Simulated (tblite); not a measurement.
**Run report: C₇H₁₈Cl₂Si₂, geometry relaxation (part 1 of 2)**

System: C₇H₁₈Cl₂Si₂.
Method: GFN2-xTB geometry optimisation, gas phase (tblite 0.8.0).

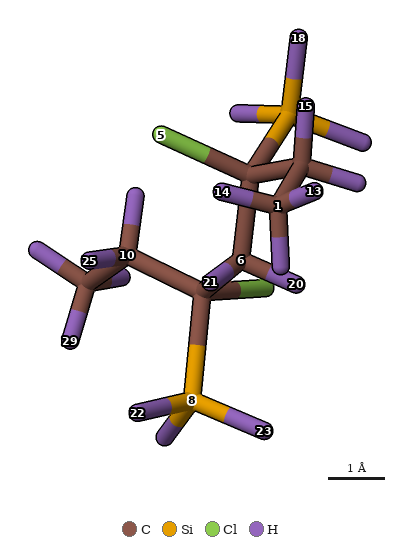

*The input geometry (stick view, seen at a tilt; atoms are numbered from 1 in the order of the input).*

Input:
```
{"job": {"xc": "GFN2-xTB", "basis": "xTB", "kind": "relax"}, "charge": 0, "multiplicity": 1}
C      3.145100    -1.394900    -0.343400
C      2.814500     0.048000     0.061100
C      1.357000     0.323600     0.548500
Si     1.237700     2.178000     1.094200
Cl     1.086700    -0.625100     2.082200
C      0.341500    -0.156700    -0.557500
C     -1.204500     0.118300    -0.532400
Si    -2.014200    -0.943100    -2.005700
Cl    -1.533900     1.814300    -1.067300
C     -1.894200    -0.173800     0.837100
C     -3.395900     0.090400     0.936700
H      2.579200    -1.687900    -1.237500
H      4.197300    -1.477700    -0.569500
H      2.921300    -2.108300     0.451700
H      3.525200     0.331400     0.865100
H      3.052200     0.693900    -0.771800
H      1.449400     3.052600    -0.073900
H      2.314700     2.464500     2.083300
H     -0.074500     2.475200     1.737100
H      0.730600     0.219200    -1.513300
H      0.458600    -1.242200    -0.607000
H     -1.890000    -2.385700    -1.667000
H     -1.267600    -0.675300    -3.255900
H     -3.463800    -0.610700    -2.174400
H     -1.713800    -1.215200     1.114600
H     -1.437400     0.441900     1.615300
H     -3.641600     1.135600     0.709300
H     -3.726000    -0.101400     1.967900
H     -3.973700    -0.561300     0.283200
```

The first line tells a small driver script what to run in tblite; the rest is the geometry in Å.

Launched with:
```bash
OMP_NUM_THREADS=1 python <driver script> task.json out
```

The program's output:
```
step      E/eV     max force
  0    -999.52918    0.925
  1    -999.59759    0.536
  2    -999.65337    0.532
  3    -999.68630    0.453
  4    -999.71451    0.426
  5    -999.73588    0.292
  6    -999.75533    0.310
  7    -999.77337    0.395
  8    -999.79119    0.347
  9    -999.80769    0.262
 10    -999.82123    0.217
 11    -999.83158    0.214
 12    -999.83918    0.233
 13    -999.84564    0.173
 14    -999.85157    0.189
 15    -999.85641    0.153
 16    -999.86050    0.164
 17    -999.86399    0.115
 18    -999.86659    0.104
 19    -999.86854    0.086
 20    -999.87021    0.096
 21    -999.87206    0.086
 22    -999.87434    0.097
 23    -999.87682    0.095
 24    -999.87914    0.115
 25    -999.88126    0.105
 26    -999.88321    0.096
 27    -999.88494    0.086
 28    -999.88651    0.081
 29    -999.88804    0.085
 30    -999.88967    0.092
 31    -999.89144    0.110
 32    -999.89319    0.089
 33    -999.89483    0.104
 34    -999.89643    0.087
 35    -999.89807    0.083
 36    -999.89968    0.083
 37    -999.90103    0.066
 38    -999.90206    0.057
 39    -999.90292    0.054
 40    -999.90375    0.052
 41    -999.90443    0.058
 42    -999.90491    0.042
 43    -999.90525    0.034
 44    -999.90525    0.034
 45    -999.90542    0.029
 46    -999.90588    0.033
 47    -999.90602    0.029
 48    -999.90631    0.026
 49    -999.90650    0.029
 50    -999.90674    0.037
 51    -999.90697    0.039
 52    -999.90721    0.030
 53    -999.90743    0.034
 54    -999.90763    0.032
 55    -999.90782    0.038
 56    -999.90800    0.032
 57    -999.90817    0.023
 58    -999.90832    0.020
 59    -999.90845    0.023
 60    -999.90859    0.025
 61    -999.90873    0.024
 62    -999.90887    0.021
 63    -999.90900    0.021
 64    -999.90913    0.020
 65    -999.90927    0.024
 66    -999.90940    0.026
 67    -999.90952    0.024
 68    -999.90963    0.023
 69    -999.90974    0.019
 70    -999.90987    0.023
 71    -999.91000    0.022
 72    -999.91010    0.024
 73    -999.91018    0.020
 74    -999.91027    0.020
 75    -999.91036    0.018
 76    -999.91046    0.021
 77    -999.91055    0.021
 78    -999.91065    0.026
 79    -999.91074    0.024
 80    -999.91081    0.015
 81    -999.91087    0.014
 82    -999.91092    0.013
 83    -999.91097    0.016
 84    -999.91102    0.013
 85    -999.91107    0.016
 86    -999.91112    0.018
 87    -999.91118    0.021
 88    -999.91124    0.020
 89    -999.91129    0.012
 90    -999.91131    0.008
 91    -999.91133    0.008
 92    -999.91135    0.011
 93    -999.91137    0.012
 94    -999.91140    0.009
 95    -999.91141    0.008
 96    -999.91142    0.006
 97    -999.91143    0.005
 98    -999.91144    0.006
 99    -999.91145    0.006
100    -999.91145    0.004
101    -999.91146    0.004
102    -999.91146    0.005
103    -999.91146    0.004
104    -999.91147    0.004
```

Trajectory as extended XYZ (Å, eV, eV/Å), 12 frames, from step=0 to step=104:
```
29
Properties=species:S:1:pos:R:3:forces:R:3 step=0 energy=-999.52918
C     3.1451   -1.3949   -0.3434   -0.6100  -0.0440  -0.1170
C     2.8145    0.0480    0.0611   -0.0530  -0.3350   0.8400
C     1.3570    0.3236    0.5485   -0.1720   0.0440  -0.6990
Si    1.2377    2.1780    1.0942   -0.2770   0.3310   0.2630
Cl    1.0867   -0.6251    2.0822    0.0940   0.1230  -0.4090
C     0.3415   -0.1567   -0.5575    0.0150   0.1070   0.4830
C    -1.2045    0.1183   -0.5324    0.0220  -0.9240   0.0390
Si   -2.0142   -0.9431   -2.0057   -0.1490   0.1040   0.2820
Cl   -1.5339    1.8143   -1.0673    0.2040  -0.0830   0.3490
C    -1.8942   -0.1738    0.8371    0.3530   0.4650  -0.2470
C    -3.3959    0.0904    0.9367   -0.1740   0.1510   0.0300
H     2.5792   -1.6879   -1.2375    0.1890   0.0560   0.2420
H     4.1973   -1.4777   -0.5695    0.2480   0.0430  -0.0710
H     2.9213   -2.1083    0.4517   -0.0640   0.1910  -0.0240
H     3.5252    0.3314    0.8651   -0.4910  -0.1080  -0.1850
H     3.0522    0.6939   -0.7718   -0.1990   0.2720  -0.3160
H     1.4494    3.0526   -0.0739   -0.0480  -0.2150   0.1160
H     2.3147    2.4645    2.0833   -0.3100  -0.2200  -0.3050
H    -0.0745    2.4752    1.7371    0.4850  -0.2000  -0.2530
H     0.7306    0.2192   -1.5133   -0.1350   0.1500   0.2200
H     0.4586   -1.2422   -0.6070   -0.1730  -0.0750   0.1010
H    -1.8900   -2.3857   -1.6670    0.0030   0.3630  -0.0320
H    -1.2676   -0.6753   -3.2559   -0.1570   0.0160   0.3460
H    -3.4638   -0.6107   -2.1744    0.6700  -0.0440   0.0790
H    -1.7138   -1.2152    1.1146    0.1320   0.0080  -0.2480
H    -1.4374    0.4419    1.6153    0.2110   0.0370  -0.0870
H    -3.6416    1.1356    0.7093    0.1450  -0.3150  -0.0480
H    -3.7260   -0.1014    1.9679    0.1600   0.0370  -0.3050
H    -3.9737   -0.5613    0.2832    0.0810   0.0670  -0.0430
29
Properties=species:S:1:pos:R:3:forces:R:3 step=9 energy=-999.80769
C     3.0965   -1.3785   -0.3428    0.0620   0.0190   0.0100
C     2.7495    0.0559    0.0525   -0.0400   0.0170  -0.0430
C     1.3062    0.3206    0.5042   -0.0110   0.1950   0.0570
Si    1.1951    2.1690    1.0520   -0.0480   0.0980   0.0210
Cl    1.0829   -0.6088    2.0388   -0.0370  -0.0410   0.0450
C     0.3268   -0.1943   -0.5459   -0.0220  -0.0180  -0.0520
C    -1.1832    0.0821   -0.5039   -0.0060  -0.2270  -0.1300
Si   -1.9841   -0.9309   -1.9378   -0.0960  -0.0470  -0.1860
Cl   -1.4360    1.8063   -0.9509    0.0710   0.1590   0.0450
C    -1.8449   -0.1723    0.8400    0.0250   0.0080  -0.0200
C    -3.3505    0.0941    0.9045    0.1260  -0.0660   0.0100
H     2.5672   -1.6966   -1.2369   -0.0340   0.0100   0.0010
H     4.1644   -1.4378   -0.5502   -0.0350  -0.0020   0.0110
H     2.8761   -2.0695    0.4684   -0.0640   0.0330  -0.0190
H     3.3930    0.3330    0.8891    0.1130   0.0730  -0.0620
H     2.9753    0.7230   -0.7903   -0.0520  -0.0770   0.1450
H     1.4344    3.0305   -0.1124   -0.0700  -0.1180   0.0860
H     2.2764    2.3745    2.0343   -0.1260  -0.0800  -0.1560
H    -0.0743    2.4298    1.7244    0.0460  -0.0110  -0.0590
H     0.6725    0.2336   -1.4938    0.0800  -0.2110  -0.0120
H     0.4467   -1.2835   -0.5758   -0.0570   0.0590  -0.1270
H    -1.8741   -2.3663   -1.6329    0.0110   0.1410   0.0350
H    -1.2589   -0.6325   -3.1748    0.0460   0.0060   0.0910
H    -3.3812   -0.5584   -2.1353    0.0310   0.0360   0.0460
H    -1.6575   -1.2242    1.0903   -0.0030   0.1670   0.0690
H    -1.3535    0.4616    1.5787   -0.0530  -0.0940   0.1710
H    -3.5939    1.1261    0.6545    0.1260  -0.0630  -0.0010
H    -3.6780   -0.0990    1.9233   -0.0870   0.0410   0.0110
H    -3.9129   -0.5596    0.2396    0.1050  -0.0050   0.0140
29
Properties=species:S:1:pos:R:3:forces:R:3 step=18 energy=-999.86659
C     3.0716   -1.3627   -0.3336    0.0560  -0.0010  -0.0150
C     2.7266    0.0705    0.0569    0.0040   0.0250  -0.0660
C     1.2806    0.3106    0.4961    0.0280   0.0700   0.0720
Si    1.1347    2.1559    1.0267    0.0230   0.0310  -0.0240
Cl    1.0561   -0.6094    2.0350    0.0210  -0.0600   0.0470
C     0.3285   -0.2279   -0.5628    0.0200  -0.0300   0.0250
C    -1.1674    0.0785   -0.4972    0.0230  -0.0190  -0.0250
Si   -1.9913   -0.8964   -1.9409    0.0050  -0.0230  -0.0540
Cl   -1.3580    1.8291   -0.8891    0.0080   0.0440  -0.0020
C    -1.8078   -0.1798    0.8601    0.0180  -0.0260  -0.0080
C    -3.3087    0.0843    0.8989    0.0620  -0.0250  -0.0030
H     2.5488   -1.6783   -1.2319   -0.0250   0.0110  -0.0250
H     4.1389   -1.4263   -0.5312    0.0300  -0.0500   0.0240
H     2.8275   -2.0493    0.4738    0.0020   0.0130   0.0000
H     3.3906    0.3687    0.8710   -0.0160   0.0210  -0.0010
H     2.9245    0.7374   -0.7880    0.0350  -0.0390  -0.0030
H     1.3876    3.0022   -0.1391   -0.0660  -0.0280   0.0250
H     2.2418    2.3180    1.9786   -0.0630   0.0260  -0.0240
H    -0.1143    2.4304    1.7208    0.0060   0.0070  -0.0050
H     0.7019    0.1555   -1.5191   -0.0480  -0.0280   0.0210
H     0.4226   -1.3170   -0.5935    0.0010  -0.0360   0.0540
H    -1.8715   -2.3210   -1.6026   -0.0490   0.0630  -0.0240
H    -1.2111   -0.6085   -3.1469   -0.0550   0.0030   0.0470
H    -3.3834   -0.5059   -2.1188    0.0270   0.0350  -0.0430
H    -1.6148   -1.2246    1.1196   -0.0070   0.0180  -0.0070
H    -1.3327    0.4428    1.6193   -0.0010  -0.0100   0.0050
H    -3.5160    1.1148    0.6198   -0.0340  -0.0290  -0.0220
H    -3.6851   -0.0816    1.9058    0.0090   0.0130   0.0090
H    -3.8402   -0.5819    0.2234   -0.0140   0.0220   0.0200
29
Properties=species:S:1:pos:R:3:forces:R:3 step=28 energy=-999.88651
C     3.0806   -1.3596   -0.3308    0.0000  -0.0050  -0.0060
C     2.7404    0.0784    0.0497   -0.0220   0.0230  -0.0180
C     1.2930    0.3033    0.5037   -0.0070   0.0250   0.0500
Si    1.0991    2.1520    1.0145    0.0140   0.0250  -0.0030
Cl    1.1004   -0.6338    2.0440   -0.0020   0.0550   0.0070
C     0.3339   -0.2596   -0.5396    0.0390  -0.0190   0.0020
C    -1.1561    0.0719   -0.4885    0.0400   0.0520  -0.0480
Si   -2.0032   -0.8591   -1.9505    0.0130  -0.0090  -0.0180
Cl   -1.3128    1.8323   -0.8675   -0.0250  -0.0400  -0.0110
C    -1.7964   -0.1881    0.8656    0.0420  -0.0220  -0.0300
C    -3.2956    0.0755    0.8977    0.0450  -0.0120   0.0160
H     2.5619   -1.6590   -1.2374   -0.0110  -0.0310  -0.0140
H     4.1479   -1.4595   -0.5121    0.0290   0.0460   0.0330
H     2.8065   -2.0378    0.4732    0.0010  -0.0240   0.0060
H     3.4061    0.4000    0.8542   -0.0090  -0.0330  -0.0060
H     2.9296    0.7297   -0.8071   -0.0070   0.0300  -0.0190
H     1.3026    2.9896   -0.1644    0.0230  -0.0080   0.0150
H     2.1996    2.3534    1.9628    0.0070   0.0200  -0.0180
H    -0.1401    2.4390    1.7227   -0.0010  -0.0460   0.0060
H     0.7089    0.0831   -1.5086    0.0040  -0.0170  -0.0170
H     0.4138   -1.3496   -0.5237   -0.0200  -0.0510  -0.0030
H    -1.9378   -2.2858   -1.6142   -0.0380   0.0260  -0.0340
H    -1.2131   -0.5819   -3.1504    0.0010  -0.0030   0.0340
H    -3.3774   -0.4253   -2.1667    0.0240   0.0460   0.0260
H    -1.5991   -1.2327    1.1172   -0.0390  -0.0350   0.0190
H    -1.3159    0.4256    1.6293   -0.0290   0.0100  -0.0110
H    -3.5053    1.0974    0.5886   -0.0230  -0.0320   0.0090
H    -3.6643   -0.0636    1.9113   -0.0470   0.0120  -0.0090
H    -3.8269   -0.6076    0.2379   -0.0020   0.0180   0.0440
29
Properties=species:S:1:pos:R:3:forces:R:3 step=37 energy=-999.90103
C     3.0878   -1.3535   -0.3328    0.0090  -0.0250   0.0290
C     2.7387    0.0850    0.0363    0.0080   0.0150   0.0180
C     1.2980    0.3053    0.5042   -0.0060   0.0070   0.0410
Si    1.0805    2.1553    1.0014    0.0100   0.0250  -0.0110
Cl    1.1357   -0.5901    2.0743   -0.0260   0.0200  -0.0310
C     0.3408   -0.2964   -0.5205    0.0120  -0.0140   0.0160
C    -1.1439    0.0517   -0.4862    0.0020   0.0490  -0.0350
Si   -2.0101   -0.8220   -1.9638   -0.0240  -0.0250  -0.0350
Cl   -1.2939    1.8107   -0.8686    0.0060  -0.0250   0.0050
C    -1.7914   -0.2072    0.8647    0.0210  -0.0050  -0.0060
C    -3.2895    0.0611    0.9018    0.0030   0.0020   0.0030
H     2.5928   -1.6721   -1.2467    0.0390   0.0320  -0.0240
H     4.1623   -1.4398   -0.4708    0.0230  -0.0150  -0.0600
H     2.7983   -2.0289    0.4671   -0.0110  -0.0290   0.0580
H     3.4127    0.4048    0.8329   -0.0040   0.0360   0.0250
H     2.9192    0.7358   -0.8227   -0.0080   0.0120  -0.0250
H     1.2648    2.9880   -0.1832    0.0120   0.0130   0.0110
H     2.1839    2.4100    1.9349    0.0050  -0.0300  -0.0260
H    -0.1583    2.3897    1.7323    0.0290  -0.0070  -0.0160
H     0.7324   -0.0085   -1.5012   -0.0510   0.0320  -0.0020
H     0.4028   -1.3863   -0.4586    0.0040  -0.0420   0.0230
H    -2.0413   -2.2556   -1.6624   -0.0140  -0.0020  -0.0250
H    -1.1927   -0.5590   -3.1469    0.0120  -0.0160   0.0070
H    -3.3492   -0.2904   -2.1717   -0.0130   0.0310   0.0110
H    -1.6051   -1.2531    1.1186    0.0050  -0.0290   0.0150
H    -1.3060    0.4060    1.6240   -0.0260  -0.0010   0.0390
H    -3.5054    1.0716    0.5639   -0.0010   0.0020  -0.0130
H    -3.6562   -0.0424    1.9205   -0.0070  -0.0130   0.0010
H    -3.8277   -0.6418    0.2700   -0.0070   0.0030   0.0050
```

Cost: the GFN2-xTB geometry optimisation behind this (29 atoms in its input) took 2.5 s (wall time) on one thread of AMD EPYC 7B13. The host was shared with other jobs.
